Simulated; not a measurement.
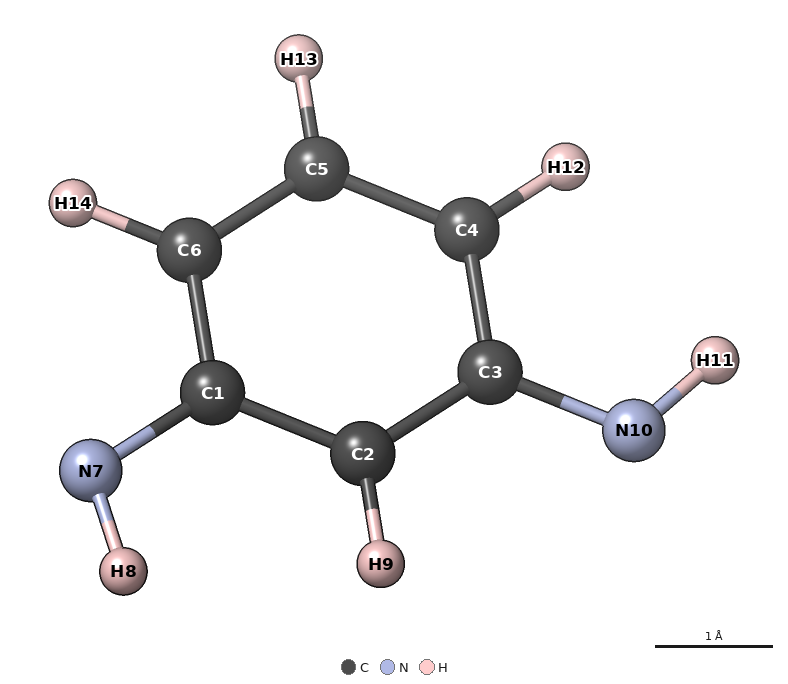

The species is neutral and a spin singlet. Geometry: a fixed input geometry, not necessarily a minimum. Basis: def2-TZVP. Computed at fixed atoms with the program. R, U and RO name restricted, unrestricted and restricted open-shell orbitals; core potentials come with def2 and Stuttgart sets past Kr, some runs use density fitting (about 1 meV), and each entry rests on the lowest determinant that the runs found.

```xyz
14
charge 0, multiplicity 1
C     1.4000    0.0000    0.0000
C     0.7000    1.2124    0.0000
C    -0.7000    1.2124    0.0000
C    -1.4000    0.0000    0.0000
C    -0.7000   -1.2124    0.0000
C     0.7000   -1.2124    0.0000
N     2.7400    0.0000    0.0000
H     3.1200    0.9400    0.0000
H     1.2425    2.1521    0.0000
N    -1.3700    2.3729    0.0000
H    -2.3741    2.2320    0.0000
H    -2.4850    0.0000    0.0000
H    -1.2425   -2.1521    0.0000
H     1.2425   -2.1521    0.0000
```

Give total energies (hartree) and ⟨S²⟩ of the determinant for R-PBE0; RHF; U-PBE0; U-ωB97X; UHF.

```json
{"method": "RHF", "energy (Eh)": "-339.5417", "⟨S²⟩": "0.00"}
{"method": "UHF", "energy (Eh)": "-339.6461", "⟨S²⟩": "1.24"}
{"method": "R-PBE0", "energy (Eh)": "-341.3237", "⟨S²⟩": "0.00"}
{"method": "U-PBE0", "energy (Eh)": "-341.3681", "⟨S²⟩": "1.01"}
{"method": "U-ωB97X", "energy (Eh)": "-341.6676", "⟨S²⟩": "1.02"}
```
